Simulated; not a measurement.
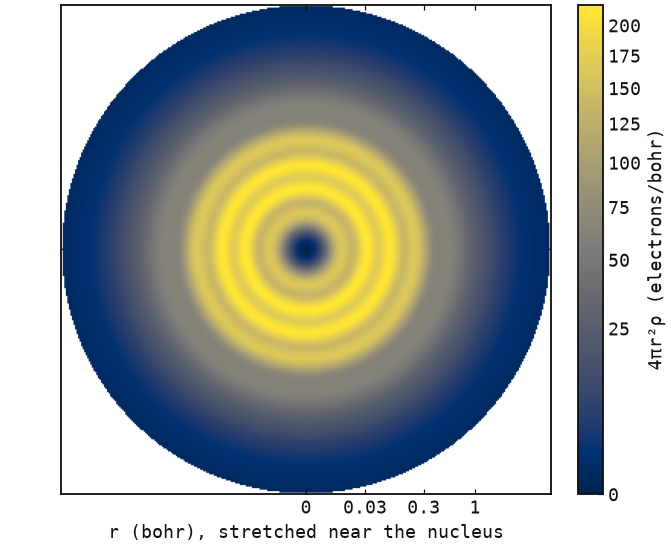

**Figure 1.** The radial density 4πr²ρ as a disc about the nucleus, with the radius drawn as r to the power 0.3. There are 5 maxima, at r = 0.00617, 0.0342, 0.0982, 0.233 and 0.540 bohr, parted by minima at 0.0136, 0.0603, 0.168 and 0.453 bohr, inside which lie 1.8, 10.6, 30.2 and 62.8 electrons. The outermost maximum rises little above the minimum before it. The configuration has 7 principal shells, so not every shell has a maximum of its own.

# Atomic calculation for Sg⁴⁺

The seaborgium ion Sg⁴⁺ in the configuration [Xe] 4f14 5d10 5f14 6s2 6p5 6d2 7p1 (high spin). Computed at this level: scalar-relativistic Kohn-Sham, r2SCAN, spin-polarised, spherical densities, finite nucleus (the in-house radial solver).

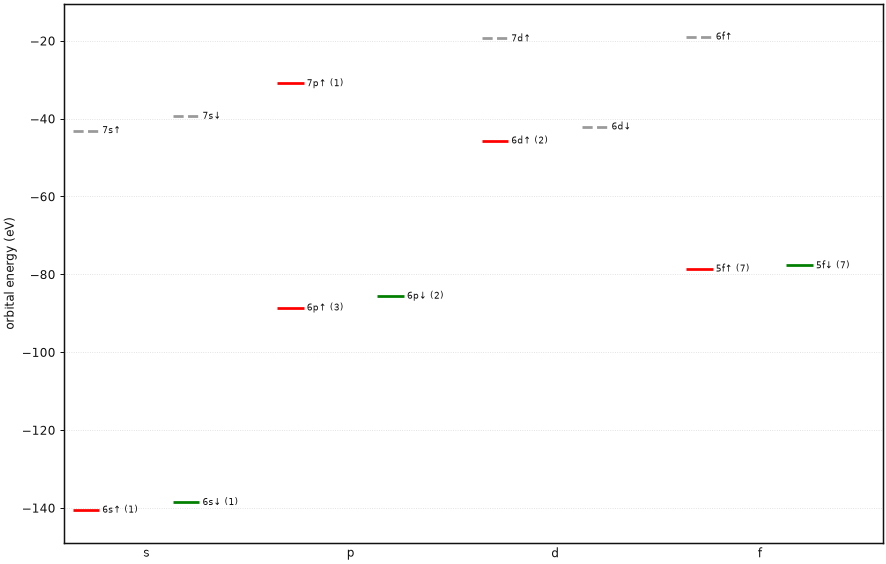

**Figure 2.** The outer levels are drawn by angular momentum (occupations in brackets, up spins at the left of each column and down spins at the right, empty levels dashed). The highest occupied level is 7p up at −30.9 eV. The highest 6 occupied levels, from the top down, are 7p up (−30.9 eV), 6d up (−45.7 eV), 5f down (−77.7 eV), 5f up (−78.6 eV), 6p down (−85.5 eV), 6p up (−88.6 eV). The lowest empty level drawn is 7s up at −43.1 eV, below the highest occupied one, so this filling isn't the aufbau one. The largest exchange splitting (down less up) among the shells drawn in both spins is that of 7s, 3.68 eV. The order isn't aufbau: the empty 7s up, 6d down and 7s down levels lie under the highest occupied one.

Input and output of the run follow.

**Input file**
```
Z 106
configuration [Hg] 5f14 6p5 6d2 7p1 7s0 6f0 7d0
relativity scalar-relativistic
functional r2scan,r2scan
spin polarised
nucleus finite rms 5.9666 fm
c 137.035999084
```

Energies in input and log are in hartree, lengths in bohr (the nuclear radius in fm).

**Log**
```
1s      1   1.0000       -6097.42668607
2s      1   1.0000       -1211.60137569
2p      1   3.0000        -944.63511187
3s      1   1.0000        -321.37801869
3p      1   3.0000        -249.31948494
3d      1   5.0000        -200.15205485
4s      1   1.0000         -90.29278973
4p      1   3.0000         -66.86207132
4d      1   5.0000         -48.03628506
4f      1   7.0000         -29.78536913
5s      1   1.0000         -23.27808362
5p      1   3.0000         -15.67801371
5d      1   5.0000          -9.01551663
5f      1   7.0000          -2.88680292
6s      1   1.0000          -5.16284380
6p      1   3.0000          -3.25444580
6d      1   2.0000          -1.67769878
7p      1   1.0000          -1.13690693
7s      1   0.0000          -1.58380721
6f      1   0.0000          -0.69660536
7d      1   0.0000          -0.71325346
1s      2   1.0000       -6097.42229584
2s      2   1.0000       -1211.59651111
2p      2   3.0000        -944.62925241
3s      2   1.0000        -321.37661773
3p      2   3.0000        -249.31785603
3d      2   5.0000        -200.14853204
4s      2   1.0000         -90.28731655
4p      2   3.0000         -66.85750971
4d      2   5.0000         -48.03065393
4f      2   7.0000         -29.77978462
5s      2   1.0000         -23.26123801
5p      2   3.0000         -15.66585088
5d      2   5.0000          -9.00375081
5f      2   7.0000          -2.85592092
6s      2   1.0000          -5.09069772
6p      2   2.0000          -3.14328080
6d      2   0.0000          -1.54528448
7p      2   0.0000          -1.01899306
7s      2   0.0000          -1.44861235
6f      2   0.0000          -0.60824545
7d      2   0.0000          -0.64998711
Etot -40454.37044160996
Ekin 51255.91757911571
Encl -105591.51209433124
Eh 14493.648171961353
Exc -612.4240983557845
err 7.319939241977184e-06
it 11
```

**Slater integrals of the outer shells (hartree)**

```csv
integral,value
"F0(7p,7p)",0.3026
"F2(7p,7p)",0.1693
"F0(7p,6d)",0.3536
"F2(7p,6d)",0.1437
"G1(7p,6d)",0.0675
"G3(7p,6d)",0.0570
"F0(7p,5f)",0.3889
"F2(7p,5f)",0.0736
```

**Key numbers**

- outcome: converged
- total energy: −40454.3704 hartree
- kinetic energy: 51255.9176 hartree
- electron–nucleus energy: −105591.5121 hartree
- Hartree energy: 14493.6482 hartree
- exchange–correlation energy: −612.424098 hartree
- radius at density 0.001 e/bohr³: 4.05 bohr
- SCF iterations: 11
- hardware: 1 CPU thread, shared host

Run time: the run behind this took 0.43 s of wall time on one thread (processor not recorded).
